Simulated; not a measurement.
**C6H6: geometry relaxation**

System: C6H6, SMILES c1ccccc1.
Method: wB97X-V/def2-SVP, RKS.

The geometry comes from this level: PBE0-D4/def2-TZVP. Figures and captions count atoms from 1; the log counts them from 0 in places.

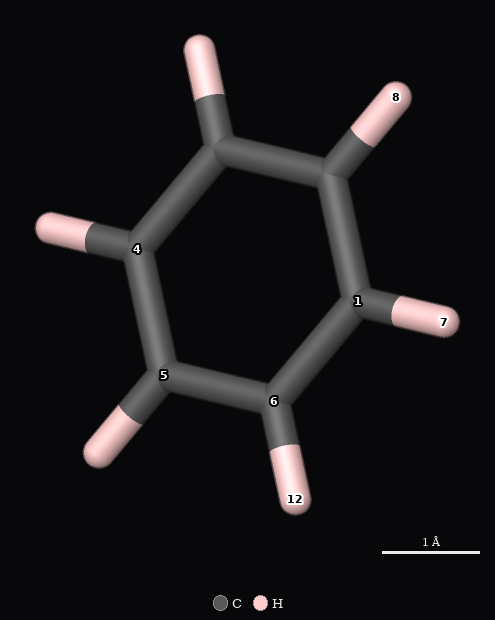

Fig. 1: The structure as given in the input (stick view, seen at an oblique angle; atoms are numbered from 1 in the order of the input).

## Input file
```yaml
crystal:
  periodic: [false, false, false]
  atoms:
    - {symbol: C, position_ang: [-0.870060, -0.988190, 0.437590]}
    - {symbol: C, position_ang: [0.374170, -0.845270, 1.034690]}
    - {symbol: C, position_ang: [1.244250, 0.142930, 0.597090]}
    - {symbol: C, position_ang: [0.870080, 0.988190, -0.437610]}
    - {symbol: C, position_ang: [-0.374150, 0.845260, -1.034720]}
    - {symbol: C, position_ang: [-1.244230, -0.142930, -0.597110]}
    - {symbol: H, position_ang: [-1.549930, -1.760350, 0.779580]}
    - {symbol: H, position_ang: [0.666480, -1.505780, 1.843210]}
    - {symbol: H, position_ang: [2.216480, 0.254660, 1.063680]}
    - {symbol: H, position_ang: [1.549930, 1.760370, -0.779580]}
    - {symbol: H, position_ang: [-0.666490, 1.505790, -1.843200]}
    - {symbol: H, position_ang: [-2.216500, -0.254670, -1.063620]}
basis:
  gaussian: {orbitals: def2-SVP}
magnetization: {spin_polarized: false}
hamiltonian: {xc: {name: wB97X-V}}
relax: {}
```

Run as:
```bash
dft run run.yaml --threads 1 --pin off --max-ram 3480MiB --events-out events.jsonl --progress --plain --runs-dir runs
```

## What the program printed
```
The last accepted step is kept in runs//last_step.txt (removed where the run ends without a failure and the disk answers)
Functional definition: wB97X-V
  name "wB97X-V"
  parameter omega = 0.3/bohr
  parameter cx = 0.167
  parameter cx1 = 0.603
  parameter cx2 = 1.194
  parameter css0 = 0.556
  parameter css1 = -0.257
  parameter cos0 = 1.219
  parameter cos1 = -1.850
  parameter b = 6.0
  parameter c = 0.01
  exchange = spin_sum(e_x_unif_sr(omega)*poly(b97_u_x, 1 - cx, cx1, cx2)) + cx*exact_x_sr(omega) + exact_x_lr(omega)
  correlation = spin_sum(e_c_pw_same_spin*poly(b97_u_same, css0, css1))
      + integral(e_c_pw_opposite_spin*poly(b97_u_opposite, cos0, cos1)) + vv10(b, c)
1338 factors; integrals over basis functions are off by at most 2.7e-4 eV
398 factors; integrals over basis functions are off by at most 3.3e-7 eV
mean field evaluation 1: about -6310.6085 eV, gradient 3.2e1 eV
mean field evaluation 2: about -6312.4427 eV, gradient 2.0e1 eV
mean field evaluation 4: about -6313.3741 eV, gradient 2.7e-1 eV
mean field evaluation 8: about -6313.4111 eV, gradient 2.1e-3 eV
mean field -6313.41111518 eV, -232.0135790990 hartree, gradient 2.5e-5 eV, S^2 0.000000; 0 other end points of the search recorded, 0 dependent functions left out
the calculation of the forces begins
reference -6313.41111353 eV, -232.0135790386 hartree; 21, 21 occupied and 93, 93 virtual orbitals, 1338 factors
relax step   1: F+E_penalty+E_count = -6313.41111518 eV  Δ(F+E_penalty+E_count) = +0.000e0 eV  max|allowed force component| = 3.554e-1 eV/Å  Δτ_max = 0.0000 Å  (26 SCF iters, accepted)
these checks for a lower state are left out or cut short: starts, cluster_reference, orbital_swaps, neighbouring_geometries, increment
1338 factors; integrals over basis functions are off by at most 2.8e-4 eV
398 factors; integrals over basis functions are off by at most 3.3e-7 eV
mean field evaluation 16: about -6313.4020 eV, gradient 2.5e-3 eV
mean field -6313.43829889 eV, -232.0145780820 hartree, gradient 9.0e-6 eV, S^2 0.000000; 0 other end points of the search recorded, 0 dependent functions left out
the calculation of the forces begins
reference -6313.43829724 eV, -232.0145780214 hartree; 21, 21 occupied and 93, 93 virtual orbitals, 1338 factors
relax step   2: F+E_penalty+E_count = -6313.43829889 eV  Δ(F+E_penalty+E_count) = -2.718e-2 eV  max|allowed force component| = 8.379e-2 eV/Å  Δτ_max = 0.0159 Å  (30 SCF iters, accepted)
these checks for a lower state are left out or cut short: starts, cluster_reference, orbital_swaps, neighbouring_geometries, increment
1338 factors; integrals over basis functions are off by at most 2.9e-4 eV
398 factors; integrals over basis functions are off by at most 3.3e-7 eV
mean field -6313.43984703 eV, -232.0146349752 hartree, gradient 2.4e-5 eV, S^2 0.000000; 0 other end points of the search recorded, 0 dependent functions left out
the calculation of the forces begins
reference -6313.43984538 eV, -232.0146349145 hartree; 21, 21 occupied and 93, 93 virtual orbitals, 1338 factors
relax step   3: F+E_penalty+E_count = -6313.43984703 eV  Δ(F+E_penalty+E_count) = -1.548e-3 eV  max|allowed force component| = 1.334e-3 eV/Å  Δτ_max = 0.0048 Å  (24 SCF iters, accepted)
1338 factors; integrals over basis functions are off by at most 2.9e-4 eV
398 factors; integrals over basis functions are off by at most 3.3e-7 eV
mean field evaluation 32: about -6313.3947 eV, gradient 1.7e0 eV
```

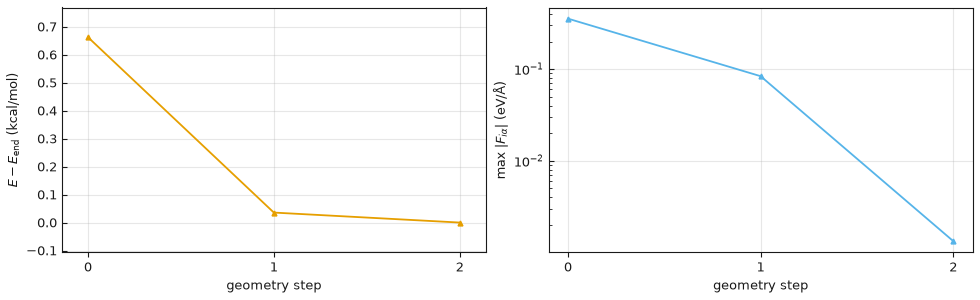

Fig. 2: Progress of the relaxation, step by step (the first geometry is step 0 here and step 1 in the log).

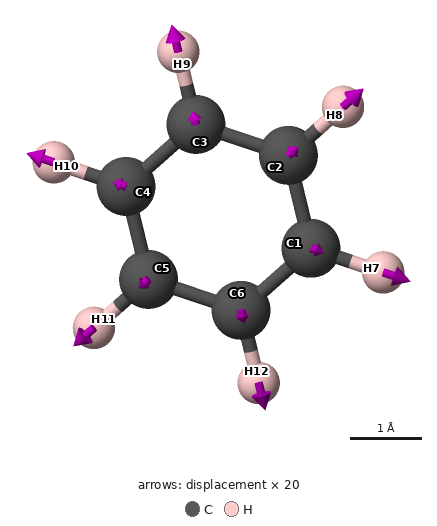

Fig. 3: The starting structure with the displacements as pink arrows, magnified 20 times (ball-and-stick view, seen at a tilt). The two geometries are laid on each other by the best rigid fit. The largest moves after the best rigid fit, 0.021 Å, are those of H7, H8, H9, H10, H11 and H12. By element the largest moves are H 0.021 Å, C 0.010 Å. Among the contacts that change: C1–H7 1.084 → 1.095 Å, C1–C2 1.387 → 1.397 Å. After 2 geometry steps the energy has fallen by 0.66 kcal/mol. The largest force component goes from 0.36 to 0.0013 eV/Å. (Atoms are counted from 1 in the order of the input.)

```
mean field -6313.43984703 eV, -232.0146349752 hartree, gradient 2.4e-5 eV, S^2 0.000000; 1 other end points of the search recorded, 0 dependent functions left out
the calculation of the forces begins
reference -6313.43984538 eV, -232.0146349145 hartree; 21, 21 occupied and 93, 93 virtual orbitals, 1338 factors
Total energy: -6313.43984538 eV, -232.0146349145 hartree
Atom 0 at    -0.876335    -0.995321     0.440752 Å, force    -0.000050     0.000008     0.000102 eV/Å
Atom 1 at     0.376861    -0.851354     1.042139 Å, force    -0.000051    -0.000032     0.000015 eV/Å
Atom 2 at     1.253201     0.143957     0.601380 Å, force    -0.000060     0.000144     0.000151 eV/Å
Atom 3 at     0.876345     0.995317    -0.440759 Å, force     0.000124    -0.000104    -0.000277 eV/Å
Atom 4 at    -0.376842     0.851334    -1.042163 Å, force    -0.000069     0.000261     0.000192 eV/Å
Atom 5 at    -1.253186    -0.143968    -0.601398 Å, force    -0.000010    -0.000178     0.000005 eV/Å
Atom 6 at    -1.562912    -1.775074     0.786093 Å, force    -0.000895    -0.001068     0.000384 eV/Å
Atom 7 at     0.672094    -1.518334     1.858619 Å, force     0.000454    -0.000862     0.001072 eV/Å
Atom 8 at     2.234995     0.256772     1.072568 Å, force     0.001334     0.000058     0.000570 eV/Å
Atom 9 at     1.562910     1.775088    -0.786084 Å, force     0.000899     0.001071    -0.000373 eV/Å
Atom 10 at    -0.672100     1.518354    -1.858602 Å, force    -0.000391     0.000770    -0.001174 eV/Å
Atom 11 at    -2.235002    -0.256760    -1.072545 Å, force    -0.001284    -0.000069    -0.000668 eV/Å
Dipole moment:    -0.000007     0.000010     0.000011 e Å
```

## Trajectory as extended XYZ (Å, eV, eV/Å), 3 frames, from step=1 to step=3
```
12
Properties=species:S:1:pos:R:3:forces:R:3 step=1 energy=-6313.41111
C    -0.8701   -0.9882    0.4376   -0.0908  -0.1032   0.0458
C     0.3742   -0.8453    1.0347    0.0391  -0.0880   0.1078
C     1.2443    0.1429    0.5971    0.1296   0.0149   0.0624
C     0.8701    0.9882   -0.4376    0.0907   0.1030  -0.0458
C    -0.3741    0.8453   -1.0347   -0.0390   0.0880  -0.1075
C    -1.2442   -0.1429   -0.5971   -0.1299  -0.0152  -0.0621
H    -1.5499   -1.7604    0.7796   -0.2487  -0.2823   0.1249
H     0.6665   -1.5058    1.8432    0.1071  -0.2413   0.2955
H     2.2165    0.2547    1.0637    0.3554   0.0407   0.1705
H     1.5499    1.7604   -0.7796    0.2488   0.2825  -0.1249
H    -0.6665    1.5058   -1.8432   -0.1071   0.2415  -0.2958
H    -2.2165   -0.2547   -1.0636   -0.3552  -0.0405  -0.1707
12
Properties=species:S:1:pos:R:3:forces:R:3 step=2 energy=-6313.43830
C    -0.8749   -0.9937    0.4401   -0.0171  -0.0197   0.0087
C     0.3762   -0.8500    1.0405    0.0073  -0.0167   0.0204
C     1.2512    0.1437    0.6004    0.0246   0.0027   0.0117
C     0.8749    0.9937   -0.4400    0.0171   0.0197  -0.0087
C    -0.3762    0.8500   -1.0405   -0.0072   0.0166  -0.0205
C    -1.2512   -0.1437   -0.6004   -0.0247  -0.0030  -0.0116
H    -1.5599   -1.7717    0.7846   -0.0587  -0.0665   0.0295
H     0.6708   -1.5154    1.8550    0.0253  -0.0569   0.0697
H     2.2307    0.2563    1.0705    0.0838   0.0096   0.0403
H     1.5599    1.7717   -0.7846    0.0588   0.0666  -0.0295
H    -0.6708    1.5154   -1.8551   -0.0254   0.0570  -0.0697
H    -2.2307   -0.2563   -1.0705   -0.0838  -0.0095  -0.0404
12
Properties=species:S:1:pos:R:3:forces:R:3 step=3 energy=-6313.43985
C    -0.8763   -0.9953    0.4408   -0.0001   0.0000   0.0001
C     0.3769   -0.8514    1.0421   -0.0001   0.0000   0.0000
C     1.2532    0.1440    0.6014   -0.0001   0.0001   0.0002
C     0.8763    0.9953   -0.4408    0.0001  -0.0001  -0.0003
C    -0.3768    0.8513   -1.0422   -0.0001   0.0003   0.0002
C    -1.2532   -0.1440   -0.6014    0.0000  -0.0002   0.0000
H    -1.5629   -1.7751    0.7861   -0.0009  -0.0011   0.0004
H     0.6721   -1.5183    1.8586    0.0005  -0.0009   0.0011
H     2.2350    0.2568    1.0726    0.0013   0.0001   0.0006
H     1.5629    1.7751   -0.7861    0.0009   0.0011  -0.0004
H    -0.6721    1.5184   -1.8586   -0.0004   0.0008  -0.0012
H    -2.2350   -0.2568   -1.0725   -0.0013  -0.0001  -0.0007
```

## Results in brief

```csv
quantity,value
outcome,converged
total energy,−232.014635 hartree
basis functions,114
largest force,0.001 eV/Å
SCF solution under orbital rotations,stable
dipole moment,0.00 D
hardware,"1 thread of Arm Neoverse V2, 112 GiB of memory available, shared host"
wall time,72 s
peak memory,0.37 GiB
```
